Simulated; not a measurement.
# CsNa2: one candidate structure

Where does CsNa2 go from the start given, anatase type (I4_1/amd, No. 141)?

Method: DFT PBE, scalar-relativistic, plane waves, PAW.

## (1) The starting structure

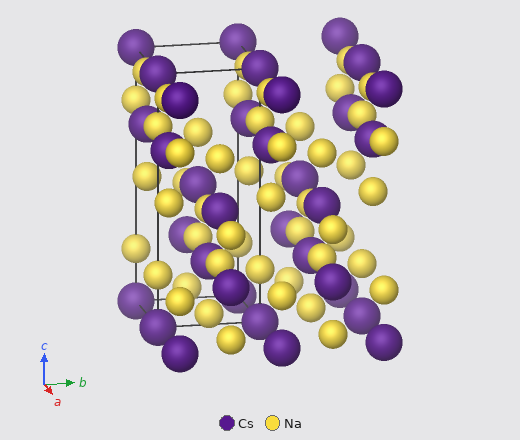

The starting structure, seen slightly off an axis (caesium purple, sodium yellow). 2×2×1 cells are drawn. Atoms on the faces are drawn again on the opposite ones. The cell drawn here is the conventional one.

Coordinates:

```
Cs Na
1.0
    -3.04513    3.04513    7.65425
     3.04513   -3.04513    7.65425
     3.04513    3.04513   -7.65425
Cs Na
2 4
Direct
  0.00000 0.00000 0.00000
  0.75000 0.25000 0.50000
  0.20660 0.20660 0.00000
  0.95660 0.45660 0.50000
  0.54340 0.04340 0.50000
  0.79340 0.79340 0.00000
```

## (2) A first look at the start

Input file input.yaml:

```yaml
crystal:
  lattice:
    - [-3.0451279207, 3.0451279207, 7.6542528501]
    - [3.0451279207, -3.0451279207, 7.6542528501]
    - [3.0451279207, 3.0451279207, -7.6542528501]
  atoms:
    - { symbol: Cs, position: [0.0, 0.0, 0.0] }
    - { symbol: Cs, position: [0.75, 0.25, 0.5] }
    - { symbol: Na, position: [0.2066, 0.2066, 0.0] }
    - { symbol: Na, position: [0.9566, 0.4566, 0.5] }
    - { symbol: Na, position: [0.5434, 0.0434, 0.5] }
    - { symbol: Na, position: [0.7934, 0.7934, 0.0] }
basis:
  ecutwfc: 420
kpoints:
  mp_grid: { grid: [4, 4, 4] }
hamiltonian:
  xc: pbe
scf:
  occupations: { method: gaussian, width: 0.1 }
  lower_state_search: "off"
output:
  forces: true
  stress: true
  eigenvalues: true
```

Run with:

```console
dft run input.yaml --threads 1 --pin off --max-ram 2560MiB --backend cpu --events-out ev --progress --plain --runs-dir out
```

The log of the run, cut to the lines that bear on the results:

```text
Warning: RAYON_NUM_THREADS=1 ignored (pool sized by the plan → 1); use --threads N
[...]
Pseudopotentials: kind: paw
Pseudopotential: Cs, paw, valence charge 9, recommended cutoff 420 eV (normal), Cs.paw
Pseudopotential: Na, paw, valence charge 9, recommended cutoff 420 eV (normal), Na.paw
Functional definition: PBE
[...]
Crystal: 6 atoms, lattice volume = 283.906 Å³
Basis set: ecut = 420 eV, 5561 PW (Γ), FFT grids on a1+a3, a2+a3, a3, exchange–correlation on 90×90×120 points (8 copies of the dense FFT grid, shifted against one another)
Bands: 33, of which v1, the nominal top of the filled ones, is band 27 counted from 1 (26 counted from 0)
Symmetry: 16 space group operations
[...]
SCF converged after 8 iterations
Free energy (F): -17281.566799 eV
[...]
E sigma→0 (E₀):  -17281.556032 eV
Entropy (-TS):   -0.021535 eV (-3.589 meV/atom)
Fermi energy:    3.330120 eV
[...]
--- Forces (eV/Å), atoms counted from 1 ---
  atom   1  Cs     0.00000000    -0.00000000    -0.00000000
  atom   2  Cs    -0.00000000     0.00000000     0.00000000
  atom   3  Na    -0.00000000     0.00000000     0.56250483
  atom   4  Na     0.00000000     0.00000000     0.56250483
  atom   5  Na     0.00000000    -0.00000000    -0.56250483
  atom   6  Na    -0.00000000    -0.00000000    -0.56250483
[...]
--- Stress (GPa, compression-positive) ---
        4.102400      -0.000000      -0.000000
       -0.000000       4.102400      -0.000000
       -0.000000      -0.000000       5.142889
  P = ⅓ Tr σ = 4.4492 GPa (44.492 kbar)
--- Band table (eV; the first three rows and the last of 13) ---
[...]
```

Run time: 7.1 s. Hardware: 1 thread of Arm Neoverse V1, shared host; peak memory 0.48 GiB.

The probe gives pressure 4.4 GPa, largest force 0.56 eV/Å, gap on this mesh none (metal). With stress or forces this large, a rough relaxation on a coarse mesh goes ahead of the careful one.

## (3) Rough relaxation on the coarse mesh

input.yaml, as its differences from that of step 2:

```diff
@@ -25 +25,6 @@
   eigenvalues: true
+relax:
+  adjacent_minimum: "off"
+  f_tol: 0.04
+  max_steps: 70
+  cell: { stress_tol: 0.4 }
```

Run with:

```console
dft run input.yaml --threads 1 --pin off --max-ram 2560MiB --backend cpu --events-out ev --progress --plain --runs-dir out
```

The log of the run:

```text
Warning: RAYON_NUM_THREADS=1 ignored (pool sized by the plan → 1); use --threads N
basis.fft_grid_basis auto: the FFT boxes are laid along the combinations [[1, 0, 1], [0, 1, 1], [0, 0, 1]] of the cell's own vectors, 6.090, 6.090 and 8.783 Å long. The dense box has 45×45×60 points. Along the cell's own vectors, as sized, it would have 60×60×60, 1.78 times as many. Of the 16 symmetry operations that the crystal satisfies within crystal.symmetry.tolerance (time reversal apart; of a slab, those that keep its plane) the dense box along the cell's own vectors carries 16, and the one as laid loses 14 of those. basis.fft_grid_basis: typed keeps the cell's own vectors: state it where this run's energies or levels are differenced outside the engine with another run's, or held beside a run that keeps those vectors.
Engine: dft, aarch64-unknown-linux-gnu
[... 4 set-up lines as earlier in the session ...]
  parameter kappa = 0.804
  parameter beta = 0.06672455060314922
  exchange = pbe_x(kappa = kappa, mu = beta*pi^2/3)
  correlation = pbe_c(beta = beta)
Crystal: 6 atoms, lattice volume = 283.906 Å³
Basis set: ecut = 420 eV, 5561 PW (Γ), FFT grids on a1+a3, a2+a3, a3, exchange–correlation on 90×90×120 points (8 copies of the dense FFT grid, shifted against one another)
Bands: 33, of which v1, the nominal top of the filled ones, is band 27 counted from 1 (26 counted from 0)
[... 1 set-up line as earlier in the session ...]
Space group: I41/amd (ITA 141), of the structure as read, at distance tolerance 6.6e-5 Å
k-points: 13 of 64
Non-local potential: Cs, projectors of the file, l = 0: 3, l = 1: 2, l = 2: 2, l = 3: 2
Non-local potential: Na, projectors of the file, l = 0: 3, l = 1: 2, l = 2: 1
PAW form: soft (Blöchl's): semilocal exchange-correlation on the pseudo side does not see the compensation charge
PAW one-centre angular grid: Cs, 194 points (default); XC on 64 Gauss nodes
PAW one-centre angular grid: Na, 110 points (default); XC on 64 Gauss nodes
Initial density: superposition of atomic densities (neutral atoms: chi_scale 0, normalization atom), corrected by the library's trained network
Initial wavefunctions: pseudopotential atomic-orbital guess
Functional: x = pbe(κ = 0.804, μ = 0.2195149727645171), c = pbe(β = 0.06672455060314922)
SCF iter   1: F=—  HF=-17281.626867 eV  |F-HF|=—  |Δ(HF+E_count)|=         —  Δρ=3.35e-3  dr2=1.90e-1  ethr=1.77e-3  ⟨swp⟩=9.4  Hψ=2024  notcnv=0
preconditioner: auto → Kerker (q_TF=auto, 2.069 Å⁻¹)  [metal: Δε(μ)=0.053 eV  Ē_g=1.767 eV  σ=0.100 eV  W_gap=0.29  n_scr=36 (ndim 8)  ℏωp=5.4 eV  f_vac=0.000  D(μ)=4.26/eV (n_scr^D=24)]
SCF iter   2: F=—  HF=-17281.600944 eV  |F-HF|=—  |Δ(HF+E_count)|=   2.59e-2  Δρ=2.52e-3  dr2=1.12e-1  ethr=3.51e-4  ⟨swp⟩=1.1  Hψ=534  notcnv=0
SCF iter   3: F=—  HF=-17281.571685 eV  |F-HF|=—  |Δ(HF+E_count)|=   2.93e-2  Δρ=1.11e-3  dr2=1.80e-2  ethr=2.07e-4  ⟨swp⟩=2.0  Hψ=460  notcnv=0
SCF iter   4: F=—  HF=-17281.566738 eV  |F-HF|=—  |Δ(HF+E_count)|=   4.95e-3  Δρ=4.41e-4  dr2=9.97e-4  ethr=3.33e-5  ⟨swp⟩=2.1  Hψ=535  notcnv=0
SCF iter   5: F=—  HF=-17281.566757 eV  |F-HF|=—  |Δ(HF+E_count)|=   1.82e-5  Δρ=1.81e-4  dr2=1.58e-4  ethr=1.85e-6  ⟨swp⟩=2.1  Hψ=487  notcnv=0
SCF iter   6: F=—  HF=-17281.566816 eV  |F-HF|=—  |Δ(HF+E_count)|=   5.98e-5  Δρ=6.05e-5  dr2=2.22e-5  ethr=2.92e-7  ⟨swp⟩=3.0  Hψ=731  notcnv=0
SCF iter   7: F=—  HF=-17281.566799 eV  |F-HF|=—  |Δ(HF+E_count)|=   1.76e-5  Δρ=1.94e-5  dr2=1.56e-6  ethr=4.12e-8  ⟨swp⟩=2.1  Hψ=474  notcnv=0  defer=9
SCF iter   8: F=-17281.566799 eV  HF=-17281.566799 eV  |F-HF|=4.31e-8  |Δ(HF+E_count)|=   5.26e-7  Δρ=3.65e-6  dr2=5.43e-8  ethr=1.85e-10  ⟨swp⟩=8.9  Hψ=2367  notcnv=0
SCF 1 converged in 8 iterations: F = -17281.566799 eV  dr2 = 5.43e-8
relax step   1: F+E_penalty+E_count = -17281.56679931 eV  Δ(F+E_penalty+E_count) = +0.000e0 eV  max|allowed force component| = 5.625e-1 eV/Å  Δτ_max = 0.0000 Å  P = +4.449 GPa  Ω = 283.906 Å³  (8 SCF iters, dr2 threshold 1.00e-7 eV, accepted)
[... from here on, the SCF cycles and remarks between the steps are left out ...]
relax step   2: F+E_penalty+E_count = -17282.66677823 eV  Δ(F+E_penalty+E_count) = -1.100e0 eV  max|allowed force component| = 3.866e-1 eV/Å  Δτ_max = 0.1034 Å  P = +2.880 GPa  Ω = 324.400 Å³  energy of the carried Pulay correction = -3.222e-4 eV  (7 SCF iters, dr2 threshold 6.00e-7 eV, accepted)
relax step   3: F+E_penalty+E_count = -17283.42924042 eV  Δ(F+E_penalty+E_count) = -7.625e-1 eV  max|allowed force component| = 2.857e-1 eV/Å  Δτ_max = 0.1207 Å  P = +1.819 GPa  Ω = 364.806 Å³  energy of the carried Pulay correction = -6.039e-4 eV  (7 SCF iters, dr2 threshold 6.00e-7 eV, accepted)
relax step   4: F+E_penalty+E_count = -17283.96742921 eV  Δ(F+E_penalty+E_count) = -5.382e-1 eV  max|allowed force component| = 2.316e-1 eV/Å  Δτ_max = 0.1484 Å  P = +0.968 GPa  Ω = 404.777 Å³  energy of the carried Pulay correction = -8.507e-4 eV  (7 SCF iters, dr2 threshold 6.00e-7 eV, accepted)
relax step   5: F+E_penalty+E_count = -17284.30634832 eV  Δ(F+E_penalty+E_count) = -3.389e-1 eV  max|allowed force component| = 2.148e-1 eV/Å  Δτ_max = 0.1925 Å  P = +0.289 GPa  Ω = 433.524 Å³  energy of the carried Pulay correction = -1.012e-3 eV  (6 SCF iters, dr2 threshold 6.00e-7 eV, accepted)
relax step   6: F+E_penalty+E_count = -17284.52767611 eV  Δ(F+E_penalty+E_count) = -2.213e-1 eV  max|allowed force component| = 2.255e-1 eV/Å  Δτ_max = 0.1953 Å  P = -0.031 GPa  Ω = 439.504 Å³  energy of the carried Pulay correction = -1.044e-3 eV  (6 SCF iters, dr2 threshold 6.00e-7 eV, accepted)
relax step   7: F+E_penalty+E_count = -17284.75409479 eV  Δ(F+E_penalty+E_count) = -2.264e-1 eV  max|allowed force component| = 2.449e-1 eV/Å  Δτ_max = 0.1956 Å  P = -0.172 GPa  Ω = 434.119 Å³  energy of the carried Pulay correction = -1.015e-3 eV  (6 SCF iters, dr2 threshold 6.00e-7 eV, accepted)
relax step   8: F+E_penalty+E_count = -17284.99463775 eV  Δ(F+E_penalty+E_count) = -2.405e-1 eV  max|allowed force component| = 2.598e-1 eV/Å  Δτ_max = 0.1957 Å  P = -0.259 GPa  Ω = 425.714 Å³  energy of the carried Pulay correction = -9.692e-4 eV  (6 SCF iters, dr2 threshold 6.00e-7 eV, accepted)
relax step   9: F+E_penalty+E_count = -17285.23343518 eV  Δ(F+E_penalty+E_count) = -2.388e-1 eV  max|allowed force component| = 2.635e-1 eV/Å  Δτ_max = 0.1950 Å  P = -0.380 GPa  Ω = 420.140 Å³  energy of the carried Pulay correction = -9.383e-4 eV  (7 SCF iters, dr2 threshold 6.00e-7 eV, accepted)
relax step  10: F+E_penalty+E_count = -17285.47896304 eV  Δ(F+E_penalty+E_count) = -2.455e-1 eV  max|allowed force component| = 2.666e-1 eV/Å  Δτ_max = 0.1923 Å  P = -0.389 GPa  Ω = 408.786 Å³  energy of the carried Pulay correction = -8.739e-4 eV  (7 SCF iters, dr2 threshold 6.00e-7 eV, accepted)
relax step  11: F+E_penalty+E_count = -17285.72873542 eV  Δ(F+E_penalty+E_count) = -2.498e-1 eV  max|allowed force component| = 2.688e-1 eV/Å  Δτ_max = 0.1937 Å  P = -0.345 GPa  Ω = 394.480 Å³  energy of the carried Pulay correction = -7.899e-4 eV  (7 SCF iters, dr2 threshold 6.00e-7 eV, accepted)
relax step  12: F+E_penalty+E_count = -17285.97439423 eV  Δ(F+E_penalty+E_count) = -2.457e-1 eV  max|allowed force component| = 2.707e-1 eV/Å  Δτ_max = 0.1950 Å  P = -0.308 GPa  Ω = 380.338 Å³  energy of the carried Pulay correction = -7.033e-4 eV  (6 SCF iters, dr2 threshold 6.00e-7 eV, accepted)
relax step  13: F+E_penalty+E_count = -17286.21627622 eV  Δ(F+E_penalty+E_count) = -2.419e-1 eV  max|allowed force component| = 2.649e-1 eV/Å  Δτ_max = 0.1950 Å  P = -0.282 GPa  Ω = 366.498 Å³  energy of the carried Pulay correction = -6.150e-4 eV  (6 SCF iters, dr2 threshold 6.00e-7 eV, accepted)
relax step  14: F+E_penalty+E_count = -17286.43358228 eV  Δ(F+E_penalty+E_count) = -2.173e-1 eV  max|allowed force component| = 2.161e-1 eV/Å  Δτ_max = 0.1983 Å  P = -0.205 GPa  Ω = 352.528 Å³  energy of the carried Pulay correction = -5.221e-4 eV  (6 SCF iters, dr2 threshold 6.00e-7 eV, accepted)
relax step  15: F+E_penalty+E_count = -17286.55398585 eV  Δ(F+E_penalty+E_count) = -1.204e-1 eV  max|allowed force component| = 8.589e-2 eV/Å  Δτ_max = 0.1904 Å  P = -0.063 GPa  Ω = 341.748 Å³  energy of the carried Pulay correction = -4.476e-4 eV  (5 SCF iters, dr2 threshold 6.00e-7 eV, accepted)
relax step  16: F+E_penalty+E_count = -17286.57459190 eV  Δ(F+E_penalty+E_count) = -2.061e-2 eV  max|allowed force component| = 4.559e-2 eV/Å  Δτ_max = 0.1601 Å  P = +0.093 GPa  Ω = 339.969 Å³  energy of the carried Pulay correction = -4.350e-4 eV  (7 SCF iters, dr2 threshold 4.61e-7 eV, accepted)
relax step  17: F+E_penalty+E_count = -17286.58493905 eV  Δ(F+E_penalty+E_count) = -1.035e-2 eV  max|allowed force component| = 1.379e-4 eV/Å  Δτ_max = 0.0017 Å  P = +0.033 GPa  Ω = 346.405 Å³  energy of the carried Pulay correction = -4.801e-4 eV  (5 SCF iters, dr2 threshold 1.30e-7 eV, accepted)
relax step  18: F+E_penalty+E_count = -17286.59143016 eV  Δ(F+E_penalty+E_count) = -6.491e-3 eV  max|allowed force component| = 5.969e-3 eV/Å  Δτ_max = 0.0514 Å  P = -0.001 GPa  Ω = 354.345 Å³  energy of the carried Pulay correction = -5.344e-4 eV  (7 SCF iters, accepted)
relax step  19: F+E_penalty+E_count = -17286.60084180 eV  Δ(F+E_penalty+E_count) = -9.412e-3 eV  max|allowed force component| = 1.511e-3 eV/Å  Δτ_max = 0.0908 Å  P = -0.001 GPa  Ω = 363.819 Å³  energy of the carried Pulay correction = -5.975e-4 eV  (8 SCF iters, accepted)
relax step  20: F+E_penalty+E_count = -17286.61590088 eV  Δ(F+E_penalty+E_count) = -1.506e-2 eV  max|allowed force component| = 1.330e-2 eV/Å  Δτ_max = 0.0832 Å  P = +0.006 GPa  Ω = 371.742 Å³  energy of the carried Pulay correction = -6.489e-4 eV  (8 SCF iters, accepted)
relax step  21: F+E_penalty+E_count = -17286.63519252 eV  Δ(F+E_penalty+E_count) = -1.929e-2 eV  max|allowed force component| = 1.323e-2 eV/Å  Δτ_max = 0.0000 Å  P = +0.121 GPa  Ω = 371.742 Å³  stress off target by 2.09e-1 GPa  SCF on the basis re-selected at this cell (its energy is not comparable with the rows above)  (8 SCF iters)
basis re-selected at this cell: Δ(F+E_penalty+E_count) = -1.929e-2 eV, ΔP = +0.115 GPa vs the last step (what re-selecting the basis moved, of the pressure what is left beyond the Pulay correction that the steps carried, after the strain that the cell walked since its last selection, with what the two solves' SCF thresholds leave and, on support functions, any second-order correction that the steps lacked; it is no measure of the basis error at this ecutwfc). The dense FFT grid was sized anew with the basis: this SCF ran on 48×48×64 points, the steps before it on 45×45×60, so part of this shift can come from that change (see relax.cell in the input reference). This SCF's stress stands 2.09e-1 GPa from its target on what of the cell is left free (relax.cell.stress_tol is 4.00e-1 GPa) and its largest allowed force component is 1.32e-2 eV/Å (relax.f_tol is 4.00e-2 eV/Å): within both
SCF converged after 8 iterations
Free energy (F): -17286.635193 eV
Harris-Foulkes:  -17286.635193 eV  (|F-HF|=1.09e-11)
Internal energy: -17286.607924 eV  (E = F + TS)
E sigma→0 (E₀):  -17286.621558 eV
Entropy (-TS):   -0.027268 eV (-4.545 meV/atom)
Fermi energy:    1.987637 eV
--- Per-component energies (eV) ---
  E_band       = -1147.213528
  E_kinetic    = 762.628940
  E_local      = -7078.731995  (includes V_loc(G=0)·N_el)
  E_nonlocal   = 520.848426
  E_hartree    = 2647.870311
  E_xc         = -499.115904
  E_vxc        = -446.160467  (∫ρ·V_xc dr)
  E_paw        = -11186.234834  (= ΣΔE_a)
  E_vpaw       = -201.537685  (= ΣTr[D̂ρ^β])
  E_aug_tail   = -0.000121  (compensation charges beyond the density's cutoff)
  E_ewald      = -2453.872748
  E_smearing   = -0.027268  (= −TS)
  E_closure    = 0.000000  (closes the sum)
  Σ components = -17286.635193   (vs F -17286.635193, Δ=0.00e0)
--- Forces (eV/Å), atoms counted from 1 ---
  atom   1  Cs     0.00000000     0.00000000     0.00000000
  atom   2  Cs     0.00000000    -0.00000000     0.00000000
  atom   3  Na     0.00000000     0.00000000    -0.01323263
  atom   4  Na    -0.00000000     0.00000000    -0.01323263
  atom   5  Na    -0.00000000     0.00000000     0.01323263
  atom   6  Na    -0.00000000     0.00000000     0.01323263
  max |Σ_I F_I| component: 6.94e-18 eV/Å
--- Stress (GPa, compression-positive) ---
        0.076541       0.000000      -0.000000
        0.000000       0.076541       0.000000
        0.000000      -0.000000       0.209448
  P = ⅓ Tr σ = 0.1208 GPa (1.208 kbar)
--- Band table (eV; the first three rows and the last of 13) ---
  k-point 0: bands = ["-51.2663", "-51.2648", "-51.2644", "-51.2629", "-23.2089", "-23.2063", "-23.1966", "-23.1966", "-23.1946", "-23.1946", "-23.1908", "-23.1908", "-23.1747", "-23.1728", "-23.1586", "-23.1586", "-21.5611", "-21.5535", "-8.4672", "-8.3789", "-8.3789", "-8.3521", "-8.3506", "-8.3506", "-0.4280", "1.8291", "1.9330", "2.9266", "3.0813", "3.0813", "3.2280", "3.2280", "3.4010"]
[... 3 lines left out ...]
--- Relaxed structure (20 steps of the walk, 20 accepted, 1 SCFs on fresh bases) ---
  F+E_penalty+E_count = -17286.63519252 eV   max|allowed force component| = 1.323e-2 eV/Å   (the final SCF, on the basis selected at the relaxed cell)
  cell:  # Å, volume = 371.7416 Å³
    - [-3.440476509371995, 3.440476509371995, 7.851342542182868]
    - [3.440476509371995, -3.440476509371995, 7.851342542182868]
    - [3.440476509371995, 3.440476509371995, -7.851342542182868]
  atoms:
    - { symbol: Cs, position: [-1.6714349376584563e-18, -1.6714349376584482e-18, 4.203468418654661e-33] }
    - { symbol: Cs, position: [0.75, 0.25, 0.5] }
    - { symbol: Na, position: [0.39594389873102914, 0.39594389873102914, -2.334152716164554e-34] }
    - { symbol: Na, position: [1.1459438987310289, 0.6459438987310288, 0.5000000000000001] }
    - { symbol: Na, position: [0.35405610126897097, -0.14594389873102914, 0.5000000000000001] }
    - { symbol: Na, position: [0.6040561012689709, 0.6040561012689709, -6.63845238372503e-33] }
```

Run time: 2.7 min. Hardware: 1 thread of Arm Neoverse V1, shared host; peak memory 0.56 GiB.

Relaxation path:

```
step  E - E(step 1) (eV/cell)  largest force component (eV/Å)  pressure (GPa)  volume (Å³)
   1                   0.0000                          0.5625            4.45       283.91
   2                  -1.1000                          0.3866            2.88       324.40
   3                  -1.8624                          0.2857            1.82       364.81
   4                  -2.4006                          0.2316            0.97       404.78
   5                  -2.7395                          0.2148            0.29       433.52
   6                  -2.9609                          0.2255           -0.03       439.50
   7                  -3.1873                          0.2449           -0.17       434.12
   8                  -3.4278                          0.2598           -0.26       425.71
   9                  -3.6666                          0.2635           -0.38       420.14
  10                  -3.9122                          0.2666           -0.39       408.79
  11                  -4.1619                          0.2688           -0.35       394.48
  12                  -4.4076                          0.2707           -0.31       380.34
  13                  -4.6495                          0.2649           -0.28       366.50
  14                  -4.8668                          0.2161           -0.20       352.53
  15                  -4.9872                          0.0859           -0.06       341.75
  16                  -5.0078                          0.0456            0.09       339.97
  17                  -5.0181                          0.0001            0.03       346.41
  18                  -5.0246                          0.0060            0.00       354.34
  19                  -5.0340                          0.0015            0.00       363.82
  20                  -5.0491                          0.0133            0.01       371.74
  21                  -5.0684                          0.0132            0.12       371.74
```

Step 1 is the start. Step 21 repeats the geometry before it on a plane-wave basis chosen anew for that cell, so its energy need not be comparable with the rows above.

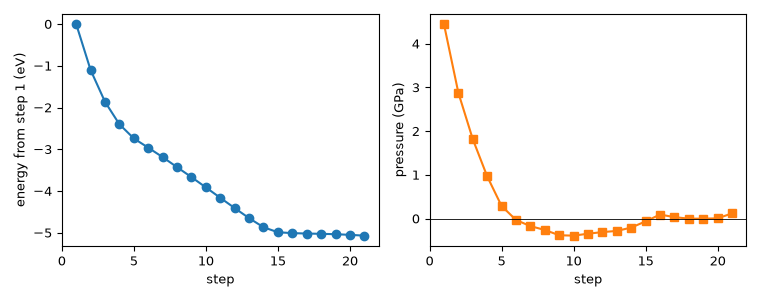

Energy and pressure along the relaxation.

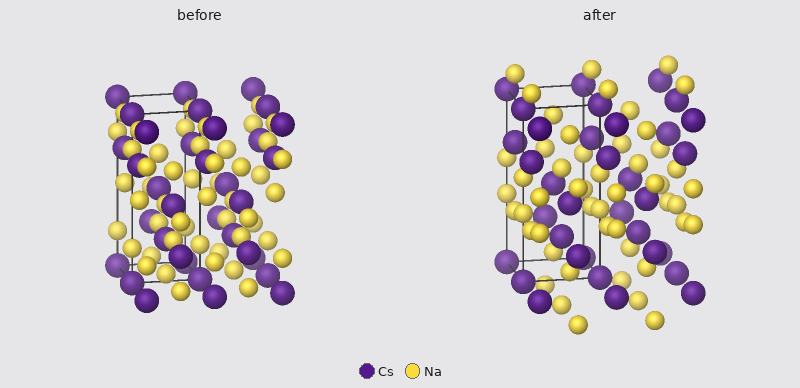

Before and after, at one scale.

Lengths and angles in the start's conventional setting:

|  | before | after | change |
| --- | --- | --- | --- |
| a (Å) | 6.090 | 6.881 | +13.0 % |
| b (Å) | 6.090 | 6.881 | +13.0 % |
| c (Å) | 15.309 | 15.703 | +2.6 % |
| volume (Å³/atom) | 47.32 | 61.96 | +30.9 % |
| shortest distance (Å) | 3.117 | 3.268 | +4.8 % |
| space group (0.01 Å) | I4_1/amd | I4_1/amd | same |

Forces and stress were held to the start's 16 operations: a distortion of lower symmetry was not tested.

(Part 1 of 3 ends here.)
